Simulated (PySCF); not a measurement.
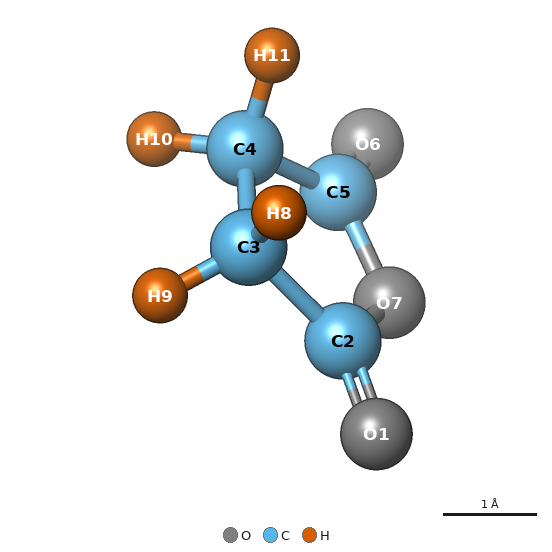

Orthographic view. Depth is shown by fading: the farther an atom, the more it takes the colour of the background. The geometry was computed by an optimisation with PBE0-D3(BJ)/def2-SVP. No frequency run is at hand to confirm it as a minimum.

Give the geometry as a Z-matrix, atoms in numerical order, with these reference atoms: 2 to 1; 3 to 2, 1; 4 to 3, 2, 1; 5 to 4, 3, 2; 6 to 5, 4, 3; 7 to 2, 1, 3; 8 to 3, 2, 1; 9 to 3, 8, 2; 10 to 4, 5, 6; 11 to 4, 10, 5.

```
O  
C    1   1.186
C    2   1.514   1   128.8
C    3   1.518   2   104.6   1  -179.8
C    4   1.514   3   104.6   2    -0.5
O    5   1.186   4   128.8   3  -179.3
O    2   1.374   1   122.0   3   179.9
H    3   1.100   2   108.3   1    57.9
H    3   1.100   8   106.6   2   116.4
H    4   1.100   5   108.3   6    58.4
H    4   1.100  10   106.7   5   116.4
```

Time and hardware: the PBE0-D3(BJ)/def2-SVP geometry optimisation behind this (11 atoms in its input) took 16 s of wall time on one thread (processor not recorded).
